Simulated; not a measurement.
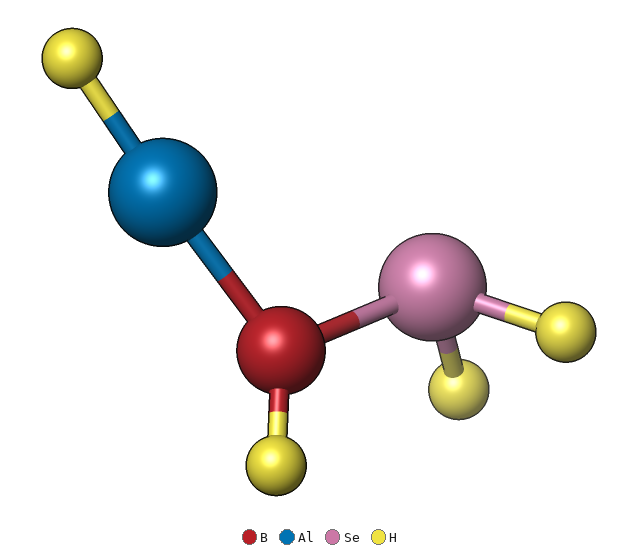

Source: calculation with the program.

A ball-and-stick model of a molecule. Every bond is drawn as one stick, whatever its order.

What does the picture show?

It has 7 atoms: 1 aluminium, 1 boron, 4 hydrogen and 1 selenium (AlBH₄Se). This geometry has Cs symmetry. Coordination: 1 B trigonal planar; 1 Al linear; 1 Se trigonal pyramidal.

The PBE0-D4/def2-TZVP run behind this (7 atoms in its input) took 27 s on 2 threads of Intel Xeon 6975P-C. The host was shared with other jobs. The program was a development build.
